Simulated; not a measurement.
# Thickness series of a Hf/GaN/TaC junction, part 2 of 7

How fast does the current through Hf/GaN/TaC fall with each added layer? The lower electrode is Hf hcp(0001), the upper one TaC rock salt(111); the barrier is GaN zinc blende(111) (whole bilayers). In the first transport cell, after relaxation, the nearest pair of electrode and barrier is Hf–N at 2.49 Å, at a slant, at the lower face and C–Ga at 2.46 Å, at a slant, at the upper one. All share a net of side 3.2 Å, which strains the lower electrode by +0.0 %, the upper one by +1.0 % and the barrier by -0.5 %, against typed lattice constants near PBE's. The first steps treat the bulk electrodes alone.

PBE DFT, plane waves, PAW files (the session's first sound run).

So far: The structure; Layer spacing of the electrode, 2 atoms, electrode Hf hcp(0001); The strained electrode, 6 atoms, electrode TaC rock salt(111).

**4. Relaxation**

System of this step: Hf/GaN/TaC. The cell holds 14 atoms: 4 Hf, 3 N, 3 Ga, 2 C and 2 Ta. Cell: a = 3.200 Å, b = 3.200 Å, c = 36.159 Å, α = 90.0°, β = 90.0°, γ = 120.0°. Vacuum lies along c.

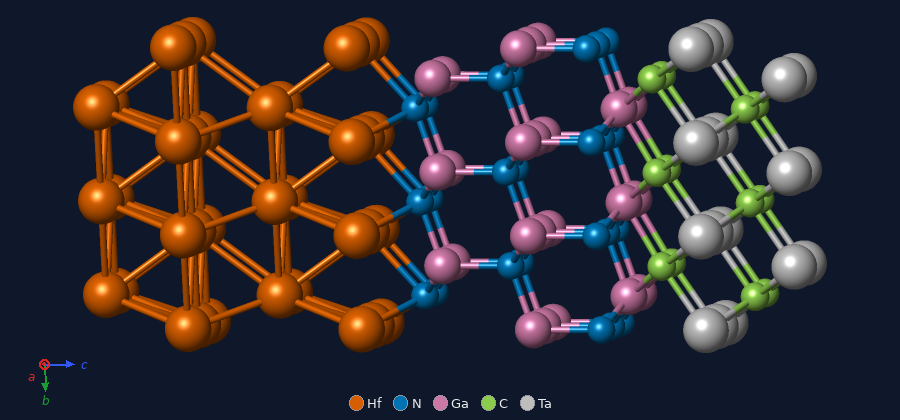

The cell of this step (hafnium orange, nitrogen blue, gallium pink, carbon green, tantalum light grey). Bonds to atoms that aren't drawn are left out. 2×3×1 cells are drawn. Some periodic images of atoms are drawn too.

Tunnelling depends exponentially on distance, so the interfaces are relaxed first. A short slab in vacuum serves: only the barrier and the layers next to it are taken over, and later cells can add or drop layers in the barrier's middle. The dipole correction removes the field that unlike faces would set up across the vacuum.

input.yaml reads:

```yaml
crystal:
  lattice:
    - [3.2, 0.0, 0.0]
    - [-1.6, 2.7712812921, 0.0]
    - [0.0, 0.0, 36.1591866963]
  atoms:
    - { symbol: Hf, position: [0.33333333, 0.66666667, 0.2212439142] }
    - { symbol: Hf, position: [0.0, 0.0, 0.2910740247] }
    - { symbol: Hf, position: [0.33333333, 0.66666667, 0.3609041351] }
    - { symbol: Hf, position: [0.0, 0.0, 0.4307342455] }
    - { symbol: "N", position: [0.33333333, 0.66666667, 0.4777222701] }
    - { symbol: Ga, position: [0.66666667, 0.33333333, 0.4959531281] }
    - { symbol: "N", position: [0.66666667, 0.33333333, 0.5506457021] }
    - { symbol: Ga, position: [0.0, 0.0, 0.5688765601] }
    - { symbol: "N", position: [0.0, 0.0, 0.623569134] }
    - { symbol: Ga, position: [0.33333333, 0.66666667, 0.641799992] }
    - { symbol: C, position: [0.66666667, 0.33333333, 0.6722210302] }
    - { symbol: Ta, position: [0.0, 0.0, 0.7077327154] }
    - { symbol: C, position: [0.33333333, 0.66666667, 0.7432444006] }
    - { symbol: Ta, position: [0.66666667, 0.33333333, 0.7787560858] }
kpoints:
  mp_grid: { grid: [8, 8, 1] }
scf:
  occupations: { method: fermi_dirac, width: 0.1 }
  max_iter: 150
hamiltonian:
  xc: pbe
efield:
  axis: 3
  dipole_correction: true
relax:
  f_tol: 0.04
  max_steps: 60
output:
  forces: true
```

On the command line:

```
> dft run input.yaml --threads 4 --pin off --max-ram 12288MiB --backend cpu --events-out ev --progress --plain --runs-dir out
```

Numbers of over 12 decimals in the logs are rounded to 6 here.

What it wrote:

```text
[...]
Crystal: 14 atoms, lattice volume = 320.663 Å³
Basis set: ecut = 420 eV, 6349 PW (Γ), exchange–correlation on 48×48×486 points (8 copies of the dense FFT grid, shifted against one another)
Bands: 116, of which v1, the nominal top of the filled ones, is band 96 counted from 1 (95 counted from 0)
Symmetry: 6 space group operations
[...]
k-points: 10 of 64 (time reversal used)
[...]
SCF iter   1: F=—  HF=-95751.574995 eV  |F-HF|=—  |Δ(HF+E_count)|=         —  Δρ=1.48e-2  dr2=8.12e1  ethr=1.77e-3  p=-0.057 e·Å  D=-3.23e-2 V/Å  ΔV_dip=1.17 eV  dr2_dipole=7.45e1  V_vac-E_F(+/−)=5.53/4.37 eV  ⟨swp⟩=7.2  Hψ=4727  notcnv=0  defer=20
efield: sawtooth ramp at fractional position 0.9500 (placed from the atoms, in the widest stretch of the axis that holds none; the zero of the levels goes with the place), width 0.1000; the density the first Hamiltonian is built on has a dipole p = -0.057 e·Å; the dipole correction subtracts the counter field D = -3.23e-2 V/Å, which shifts the + side's vacuum level by +1.17 eV against the − side's; the planar-averaged density in the ramp window peaks in size at 1.3e-4 e/Å³
[...]
SCF iter   2: F=—  HF=-95751.223514 eV  |F-HF|=—  |Δ(HF+E_count)|=   3.51e-1  Δρ=3.81e-3  dr2=2.18e-1  ethr=1.77e-3  p=-0.026 e·Å  D=-1.47e-2 V/Å  ΔV_dip=0.53 eV  dr2_dipole=1.45e-1  V_vac-E_F(+/−)=4.87/4.34 eV  ⟨swp⟩=2.5  Hψ=1476  notcnv=0  defer=27
[...]
SCF iter   9: F=-95751.215510 eV  HF=-95751.215514 eV  |F-HF|=4.73e-6  |Δ(HF+E_count)|=   2.26e-6  Δρ=3.13e-5  dr2=7.10e-6  ethr=2.08e-8  p=-0.023 e·Å  D=-1.28e-2 V/Å  ΔV_dip=0.46 eV  dr2_dipole=5.76e-8  V_vac-E_F(+/−)=4.82/4.36 eV  ⟨swp⟩=5.3  Hψ=4126  notcnv=0
WARN: efield: at this solve's end the planar-averaged density reaches 1.38e-5 e/Å³ inside the ramp window [0.9223, 0.0777] (bound 1e-5 e/Å³); the window's nearer edge stands 5.19 Å from this solve's nearest atom along the axis. Its work functions, free energy, forces, stress, dipole, levels and responses can be off, and this figure does not tell by how much. A short vacuum, a low `basis.ecutwfc` or `basis.ecutrho_ratio` and negative occupations (`scf.occupations.method`) can put density there. See the manual's quickstart, § The vacuum guard
SCF 1 converged in 9 iterations: F = -95751.215510 eV  dr2 = 7.10e-6
[...]
relax step   1: F+E_penalty+E_count = -95751.21550951 eV  Δ(F+E_penalty+E_count) = +0.000e0 eV  max|allowed force component| = 4.507e0 eV/Å  Δτ_max = 0.0000 Å  (9 SCF iters, dr2 threshold 4.00e-5 eV, accepted)
[...]
SCF iter   1: F=—  HF=-95752.596716 eV  |F-HF|=—  |Δ(HF+E_count)|=         —  Δρ=1.20e-2  dr2=7.08e0  ethr=3.10e-3  p=-0.023 e·Å  D=-1.28e-2 V/Å  ΔV_dip=0.46 eV  dr2_dipole=5.53e0  V_vac-E_F(+/−)=4.89/4.43 eV  ⟨swp⟩=4.2  Hψ=2699  notcnv=0  defer=25
efield: sawtooth ramp at fractional position 0.9500 (handed on by an earlier solve), width 0.1000; the density the first Hamiltonian is built on has a dipole p = -0.023 e·Å; the dipole correction subtracts the counter field D = -1.28e-2 V/Å, which shifts the + side's vacuum level by +0.46 eV against the − side's; the planar-averaged density in the ramp window peaks in size at 1.7e-5 e/Å³
[...]
SCF iter   2: F=—  HF=-95752.416446 eV  |F-HF|=—  |Δ(HF+E_count)|=   1.80e-1  Δρ=6.78e-3  dr2=3.69e-1  ethr=3.10e-3  p=-0.022 e·Å  D=-1.23e-2 V/Å  ΔV_dip=0.45 eV  dr2_dipole=7.50e-2  V_vac-E_F(+/−)=4.75/4.31 eV  ⟨swp⟩=2.1  Hψ=1614  notcnv=0  defer=30
[...]
SCF iter   8: F=-95752.375627 eV  HF=-95752.375700 eV  |F-HF|=7.27e-5  |Δ(HF+E_count)|=   1.48e-5  Δρ=8.89e-5  dr2=7.77e-5  ethr=5.21e-8  p=-0.022 e·Å  D=-1.25e-2 V/Å  ΔV_dip=0.45 eV  dr2_dipole=5.20e-6  V_vac-E_F(+/−)=4.79/4.34 eV  ⟨swp⟩=3.8  Hψ=4869  notcnv=0
[...]
SCF 2 converged in 8 iterations: F = -95752.375627 eV  dr2 = 7.77e-5
relax step   2: F+E_penalty+E_count = -95752.37562718 eV  Δ(F+E_penalty+E_count) = -1.160e0 eV  max|allowed force component| = 1.843e0 eV/Å  Δτ_max = 0.1947 Å  (8 SCF iters, dr2 threshold 1.00e-4 eV, accepted)
[...]
SCF iter   8: F=-95752.870948 eV  HF=-95752.870995 eV  |F-HF|=4.71e-5  |Δ(HF+E_count)|=   1.56e-5  Δρ=4.39e-5  dr2=2.60e-5  ethr=5.21e-8  p=-0.026 e·Å  D=-1.45e-2 V/Å  ΔV_dip=0.52 eV  dr2_dipole=2.44e-5  V_vac-E_F(+/−)=4.85/4.33 eV  ⟨swp⟩=3.3  Hψ=4726  notcnv=0
[...]
SCF 3 converged in 8 iterations: F = -95752.870948 eV  dr2 = 2.60e-5
relax step   3: F+E_penalty+E_count = -95752.87094836 eV  Δ(F+E_penalty+E_count) = -4.953e-1 eV  max|allowed force component| = 5.783e-1 eV/Å  Δτ_max = 0.1948 Å  (8 SCF iters, dr2 threshold 1.00e-4 eV, accepted)
[...]
relax step   4: F+E_penalty+E_count = -95753.00039432 eV  Δ(F+E_penalty+E_count) = -1.294e-1 eV  max|allowed force component| = 3.238e-1 eV/Å  Δτ_max = 0.2000 Å  (8 SCF iters, dr2 threshold 3.29e-5 eV, accepted)
[...]
relax step   5: F+E_penalty+E_count = -95753.00488413 eV  Δ(F+E_penalty+E_count) = -4.490e-3 eV  max|allowed force component| = 3.275e-1 eV/Å  Δτ_max = 0.0466 Å  (7 SCF iters, dr2 threshold 1.03e-5 eV, accepted)
[...]
relax step   6: F+E_penalty+E_count = -95753.00882334 eV  Δ(F+E_penalty+E_count) = -3.939e-3 eV  max|allowed force component| = 7.627e-3 eV/Å  Δτ_max = 0.0119 Å  (5 SCF iters, dr2 threshold 3.36e-5 eV, accepted)
[...]
SCF iter   5: F=-95753.008840 eV  HF=-95753.008840 eV  |F-HF|=7.44e-9  |Δ(HF+E_count)|=   1.08e-8  Δρ=8.49e-7  dr2=8.79e-9  ethr=5.21e-11  p=-0.026 e·Å  D=-1.49e-2 V/Å  ΔV_dip=0.54 eV  dr2_dipole=2.22e-9  V_vac-E_F(+/−)=4.87/4.34 eV  ⟨swp⟩=5.1  Hψ=4481  notcnv=0
[...]
SCF 7 converged in 5 iterations: F = -95753.008840 eV  dr2 = 8.79e-9
relax step   7: F+E_penalty+E_count = -95753.00883988 eV  Δ(F+E_penalty+E_count) = -1.654e-5 eV  max|allowed force component| = 7.818e-3 eV/Å  Δτ_max = 0.0000 Å  (5 SCF iters, accepted)
SCF converged after 5 iterations
Free energy (F): -95753.008840 eV
[...]
Internal energy: -95752.721935 eV  (E = F + TS)
E sigma→0 (E₀):  -95752.865387 eV
Entropy (-TS):   -0.286905 eV (-20.493 meV/atom)
Fermi energy:    9.005155 eV
Dipole field:    D = -0.014807 V/Å  (p = -0.026240 e·Å, saw-weighted, corrected)
Work function:   Φ+ = 4.8718 eV   Φ− = 4.3365 eV
Levels:          The Fermi level and band energies are counted from a zero that moves with the ramp; work functions are not
Vacuum region:   at the solve's end the planar-averaged density reaches 2.89e-5 e/Å³ inside the ramp window [0.9223, 0.0777] (bound 1e-5 e/Å³); by the running means of the window's planes the mean density over a ramp is at most 2.18e-5 e/Å³, which is held to the bound (the quickstart, § The vacuum guard, A window that rings)
[...]
--- Forces (eV/Å), atoms counted from 1 ---
  atom   1  Hf     0.00000000     0.00000000    -0.00045248
  atom   2  Hf     0.00000000    -0.00000000     0.00165944
  atom   3  Hf     0.00000000     0.00000000    -0.00175069
  atom   4  Hf     0.00000000    -0.00000000     0.00038028
  atom   5  N      0.00000000    -0.00000000    -0.00463043
  atom   6  Ga     0.00000000     0.00000000     0.00522641
  atom   7  N      0.00000000    -0.00000000     0.00124053
  atom   8  Ga    -0.00000000     0.00000000     0.00781758
  atom   9  N      0.00000000    -0.00000000    -0.00644851
  atom  10  Ga     0.00000000     0.00000000    -0.00598632
  atom  11  C      0.00000000     0.00000000    -0.00234559
  atom  12  Ta     0.00000000     0.00000000    -0.00139999
  atom  13  C     -0.00000000    -0.00000000     0.00679953
  atom  14  Ta    -0.00000000     0.00000000    -0.00011859
  max |Σ_I F_I| component: 8.84e-6 eV/Å
--- Relaxed structure (7 steps of the walk, 7 accepted, 0 SCFs on fresh bases) ---
  F+E_penalty+E_count = -95753.00883988 eV   max|allowed force component| = 7.818e-3 eV/Å
  atoms:
    - { symbol: Hf, position: [0.333333, 0.666667, 0.216098] }
    - { symbol: Hf, position: [4.489955923933888e-17, -8.194503279703235e-17, 0.281924] }
    - { symbol: Hf, position: [0.333333, 0.666667, 0.355323] }
    - { symbol: Hf, position: [4.848095083808797e-17, -8.194503279703235e-17, 0.424056] }
    - { symbol: N, position: [0.333333, 0.666667, 0.470159] }
    - { symbol: Ga, position: [0.666667, 0.333333, 0.493765] }
    - { symbol: N, position: [0.666667, 0.333333, 0.546140] }
    - { symbol: Ga, position: [5.549238167471521e-17, -8.194503279703235e-17, 0.567039] }
    - { symbol: N, position: [5.21505824041834e-17, -8.194503279703235e-17, 0.619424] }
    - { symbol: Ga, position: [0.333333, 0.666667, 0.642036] }
    - { symbol: C, position: [0.666667, 0.333333, 0.686762] }
    - { symbol: Ta, position: [7.242913854875794e-17, -8.194503279703235e-17, 0.717587] }
    - { symbol: C, position: [0.333333, 0.666667, 0.756728] }
    - { symbol: Ta, position: [0.666667, 0.333333, 0.787436] }
```

Elapsed: 63 s, on 4 threads of Arm Neoverse V1, shared host; peak memory 1.2 GiB.

The steps of the relaxation:

```csv
step,energy less that of the first step (eV),largest force component (eV/Å)
1,0.0000,4.5071
2,-1.1601,1.8428
3,-1.6554,0.5783
4,-1.7849,0.3238
5,-1.7894,0.3275
6,-1.7933,0.0076
7,-1.7933,0.0078
```

The run keeps the 6 symmetry operations that it works with, so distortions that break them were not tested.

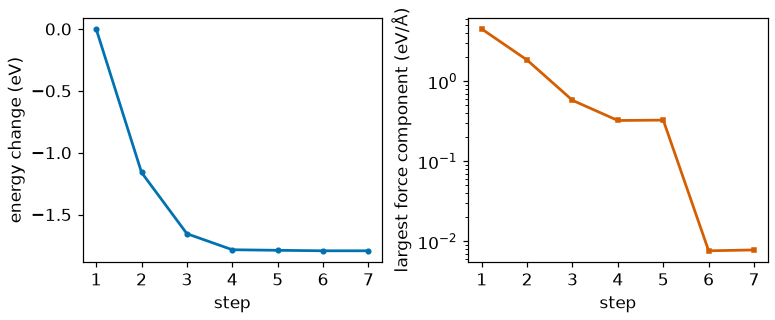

Energy and largest force along the relaxation.

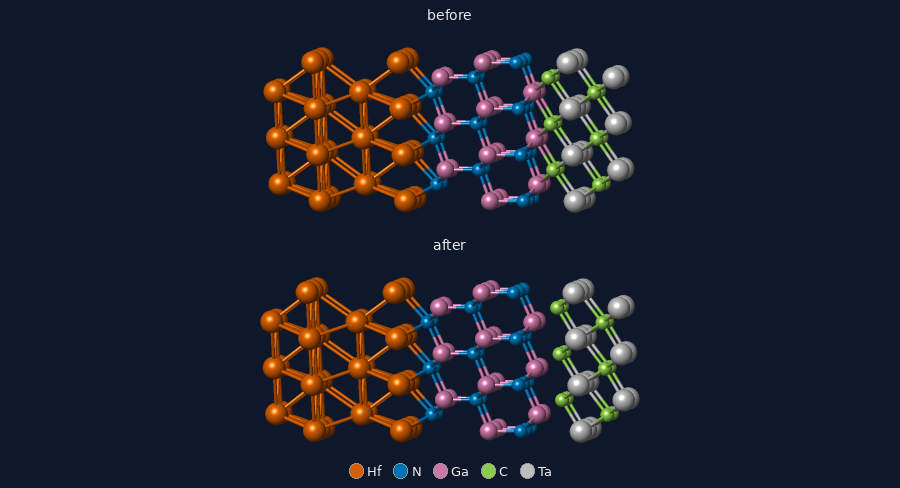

Before and after, at one scale. Bonds to atoms that aren't drawn are left out.

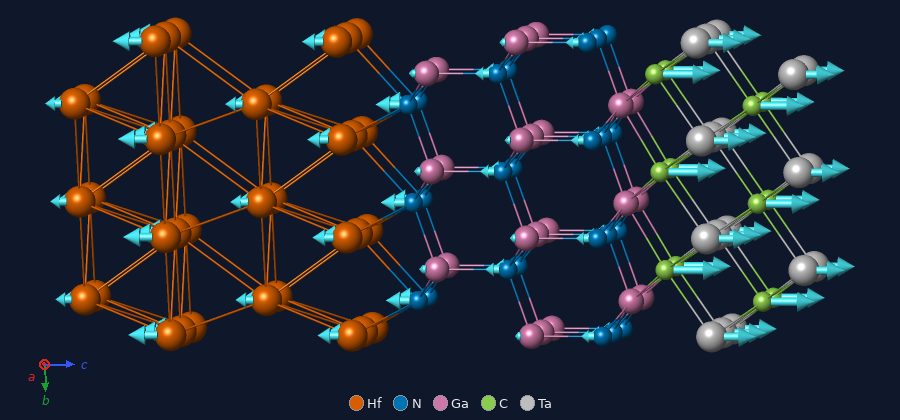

Displacements in the relaxation, exaggerated; the longest in the cell stands for 0.53 Å. Bonds to atoms that aren't drawn are left out. 2×3×1 cells are drawn. Some periodic images of atoms are drawn too.

The atoms that moved most (Å):

```csv
atom,dx,dy,dz,length
C11,0.000,0.000,0.526,0.526
C13,0.000,0.000,0.488,0.488
Ta12,0.000,0.000,0.356,0.356
Hf2,0.000,0.000,-0.331,0.331
Ta14,0.000,0.000,0.314,0.314
N5,0.000,0.000,-0.273,0.273
Hf4,0.000,0.000,-0.241,0.241
Hf3,0.000,0.000,-0.202,0.202
```

Numbers from this step:

| Item | Value |
| --- | --- |
| free energy | -95753.0088 eV |
| Fermi energy | 9.005 eV |

The largest force component on a free atom ends at 0.0078 eV/Å. At one or more of this run's solves the program warned of density in the dipole ramp over its bound, where dipole, forces and levels can be off.

[end of part 2 of 7]

[Logs are printed without paths, hosts, clocks, repeated set-up lines and the standing remarks that a program may print on its own settings, such as how far it seeks lower states.]

[Hosts, paths, dates, database ids (printed as entryN), source tags and the programs' standing remarks are cut or masked in the printed files.]
